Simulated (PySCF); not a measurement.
## C4H7FSi: one change and its effect

System: C4H7FSi.
Method of the first run: TDDFT PBE0/def2-SVP, vertical, gas phase, core orbitals frozen in the response (PySCF 2.14.0).

The geometry comes from this level: PBE0-D3(BJ)/def2-SVP. Text and figures count atoms from 1; the logs count them from 0 in places.

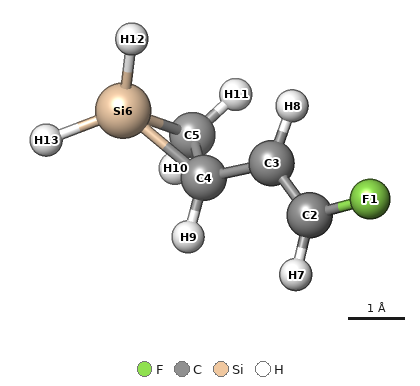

**Figure 1.** The structure (ball-and-stick view, seen at a tilt; atoms are numbered from 1 in the order of the input).

**Input file, the first run**
```
{"job": {"kind": "uv", "xc": "PBE0", "basis": "def2-SVP"}, "charge": 0, "multiplicity": 1}
F      3.243391     0.562492    -1.070121
C      2.273089     0.430959    -0.163871
C      1.024186     0.118924    -0.504743
C     -0.088661    -0.014081     0.451636
C     -1.128831    -1.131922     0.225801
Si    -1.829382     0.576223     0.033675
H      2.619366     0.613102     0.858555
H      0.818826    -0.041661    -1.569400
H      0.204918     0.122007     1.500219
H     -1.394295    -1.731806     1.102797
H     -0.981435    -1.745497    -0.670255
H     -2.082517     1.090035    -1.334945
H     -2.677726     1.149401     1.108136
```

The first line tells a small driver script what to run in PySCF; the rest is the geometry in Å.

Command:
```bash
OMP_NUM_THREADS=1 python <driver script> task.json out
```

Hardware: 1 CPU thread, shared host.

**Output (the first run)**
```
coarse grid: 11400 points
cycle   1  E = -545.0811009731  dE =  6.434e-01  |g| = 5.115e-01  |ddm| = 3.702e+00
cycle   2  E = -545.0264279205  dE =  5.467e-02  |g| = 7.020e-01  |ddm| = 1.251e+00
cycle   3  E = -545.1372875151  dE = -1.109e-01  |g| = 8.427e-02  |ddm| = 7.777e-01
cycle   4  E = -545.1388267722  dE = -1.539e-03  |g| = 4.293e-02  |ddm| = 1.451e-01
cycle   5  E = -545.1392239541  dE = -3.972e-04  |g| = 9.451e-03  |ddm| = 5.128e-02
cycle   6  E = -545.1392431907  dE = -1.924e-05  |g| = 2.855e-03  |ddm| = 1.223e-02
cycle   7  E = -545.1392452430  dE = -2.052e-06  |g| = 3.331e-04  |ddm| = 3.298e-03
final grid: 105968 points
cycle   8  E = -545.2112494706  dE = -1.855e-05  |g| = 6.530e-03  |ddm| = 2.262e-02
cycle   9  E = -545.2112374271  dE =  1.204e-05  |g| = 9.469e-03  |ddm| = 1.706e-02
cycle  10  E = -545.2112606527  dE = -2.323e-05  |g| = 1.142e-03  |ddm| = 1.107e-02
cycle  11  E = -545.2112609674  dE = -3.147e-07  |g| = 2.392e-04  |ddm| = 1.494e-03
cycle  12  E = -545.2112609814  dE = -1.407e-08  |g| = 8.083e-05  |ddm| = 3.204e-04
cycle  13  E = -545.2112609829  dE = -1.506e-09  |g| = 1.501e-05  |ddm| = 8.981e-05
cycle  14  E = -545.2112609830  dE = -7.162e-11  |g| = 3.962e-06  |ddm| = 2.865e-05
converged SCF energy = -545.2112609830

Static polarisability (au): isotropic 70.385, principal 55.967 58.751 96.439

Singlet excitations
state   eV       nm        f      main configurations
  1   5.7862    214.3   0.25945   H->L 0.86, H->L+1 0.10
  2   6.2783    197.5   0.07383   H->L+1 0.67, H->L+2 0.10, H->L+3 0.08
  3   6.3667    194.7   0.04713   H->L+2 0.84
  4   6.7212    184.5   0.02540   H->L+3 0.80, H-1->L 0.12
  5   6.9352    178.8   0.07058   H-1->L 0.62, H->L+4 0.11, H->L+1 0.11
  6   7.4421    166.6   0.21696   H-1->L+1 0.69, H-1->L+2 0.14
  7   7.4971    165.4   0.02540   H->L+4 0.50, H->L+5 0.30
  8   7.6165    162.8   0.05884   H-1->L+2 0.53, H->L+4 0.15, H->L+5 0.14
  9   7.7227    160.5   0.04707   H->L+5 0.43, H-1->L+2 0.27, H->L+4 0.13
 10   7.9669    155.6   0.06278   H-1->L+3 0.83, H->L+5 0.09

Triplet excitations (Tamm-Dancoff, eV): 3.9628 4.8311 6.0428 6.1154
```

The input of the second run differs as follows (lines with − go, lines with + come):
```diff
-"basis": "def2-SVP"
+"basis": "def2-TZVP"
```

How does the second run compare with the first run?

The total energy of the second run is 244.7 kcal/mol lower, which measures the change of settings and not a stability. The LUMO goes from 0.23 to −0.09 eV. The dipole moment goes from 1.83 to 1.92 D. The lowest excitation goes from 5.79 to 5.39 eV. The strongest computed line goes from 5.79 to 6.02 eV (the strongest in each run, whichever transition that is). The number of SCF iterations is the same. The basis functions go from 123 to 234.

**Output (the second run)**
```
coarse grid: 11400 points
cycle   1  E = -545.5463198681  dE =  6.800e-01  |g| = 5.381e-01  |ddm| = 2.781e+00
cycle   2  E = -545.4790582441  dE =  6.726e-02  |g| = 7.638e-01  |ddm| = 1.132e+00
cycle   3  E = -545.6057037098  dE = -1.266e-01  |g| = 9.069e-02  |ddm| = 6.919e-01
cycle   4  E = -545.6073106888  dE = -1.607e-03  |g| = 5.150e-02  |ddm| = 1.249e-01
cycle   5  E = -545.6078531970  dE = -5.425e-04  |g| = 1.163e-02  |ddm| = 5.060e-02
cycle   6  E = -545.6078788468  dE = -2.565e-05  |g| = 3.628e-03  |ddm| = 1.160e-02
cycle   7  E = -545.6078818662  dE = -3.019e-06  |g| = 4.864e-04  |ddm| = 3.037e-03
final grid: 105968 points
cycle   8  E = -545.6012277557  dE = -5.364e-05  |g| = 6.823e-03  |ddm| = 6.885e-02
cycle   9  E = -545.6012161693  dE =  1.159e-05  |g| = 9.409e-03  |ddm| = 1.288e-02
cycle  10  E = -545.6012390485  dE = -2.288e-05  |g| = 1.363e-03  |ddm| = 7.915e-03
cycle  11  E = -545.6012394426  dE = -3.941e-07  |g| = 3.926e-04  |ddm| = 1.652e-03
cycle  12  E = -545.6012394768  dE = -3.415e-08  |g| = 1.317e-04  |ddm| = 4.161e-04
cycle  13  E = -545.6012394809  dE = -4.132e-09  |g| = 2.667e-05  |ddm| = 1.192e-04
cycle  14  E = -545.6012394811  dE = -1.820e-10  |g| = 6.063e-06  |ddm| = 3.380e-05
converged SCF energy = -545.6012394811

Static polarisability (au): isotropic 77.846, principal 62.945 65.548 105.045

Singlet excitations
state   eV       nm        f      main configurations
  1   5.3949    229.8   0.18219   H->L 0.91
  2   5.9819    207.3   0.00686   H->L+2 0.77, H->L+1 0.17
  3   6.0160    206.1   0.18436   H->L+1 0.62, H->L+2 0.19
  4   6.4281    192.9   0.01543   H->L+3 0.89
  5   6.5311    189.8   0.04362   H-1->L 0.76, H->L+4 0.17
  6   6.9171    179.2   0.02521   H->L+4 0.71, H-1->L 0.11
  7   7.1029    174.6   0.14362   H-1->L+1 0.60, H->L+5 0.20, H-1->L+2 0.14
  8   7.1711    172.9   0.12194   H->L+5 0.58, H-1->L+1 0.22
  9   7.2540    170.9   0.03543   H-1->L+2 0.74, H->L+5 0.12
 10   7.6526    162.0   0.02476   H-1->L+3 0.75, H->L+7 0.09

Triplet excitations (Tamm-Dancoff, eV): 3.8958 4.5705 5.7597 5.8077
```

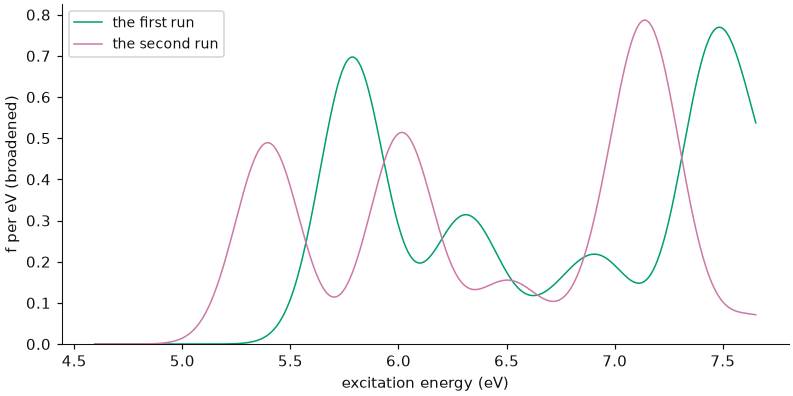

**Figure 2.** Absorption of the two runs from their computed states, each broadened by a Gaussian of 0.35 eV full width; the range ends where the shorter list of states ends.

**The two runs side by side**

```tsv
quantity	the first run	the second run
outcome	converged	converged
total energy (hartree)	−545.211261	−545.601239
HOMO (eV)	−6.28	−6.32
LUMO (eV)	0.23	−0.09
dipole moment (D)	1.83	1.92
lowest excitation (eV)	5.79	5.39
SCF iterations	14	14
strongest computed line (eV)	5.79	6.02
basis functions	123	234
wall time (shared host)	15 s	40 s
```

Hardware used for the timed runs behind this: one thread of Arm Neoverse V2. The machines were shared with other jobs.
